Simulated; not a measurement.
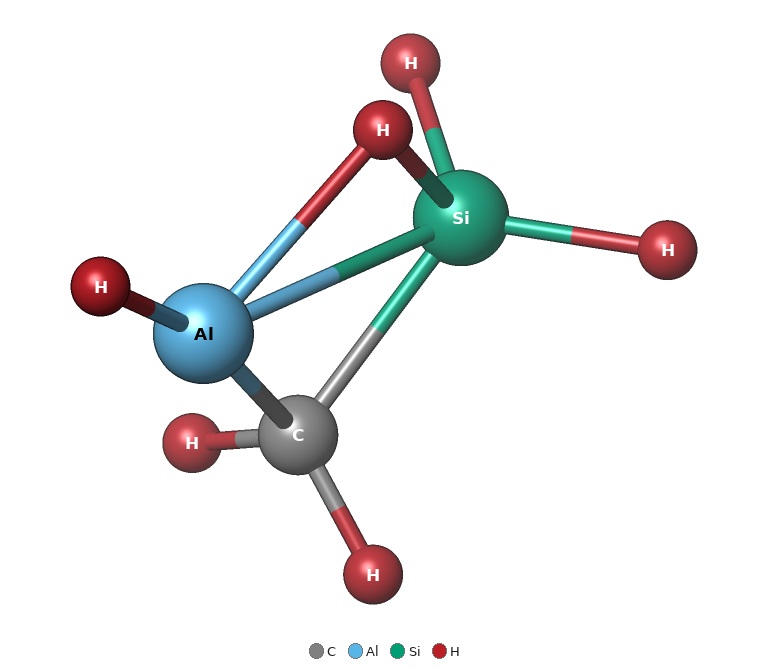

Simulated data, not a measurement (program: the program).

A ball-and-stick model of a molecule.

The species has charge +1 and is a spin singlet.

> Count the atoms of each element.

CH₆AlSi⁺, 9 atoms: 1 carbon, 6 hydrogen, 1 aluminium and 1 silicon.

> How many atoms are distinct by symmetry?

7: 1 C, 1 Al, 1 Si, 2 H, 1 H, 1 H, 2 H.

> Count the bonded pairs by element.

3 Si–H, 2 C–H, 2 Al–H, 1 C–Al, 1 Al–Si, 1 C–Si. Sticks follow a distance rule.

> Which point group does it belong to?

Cs.

Run time: the run behind this (9 atoms in its input) needed 27 s of wall time on 2 threads of Arm Neoverse V2. The host was shared, and the program was a development build.
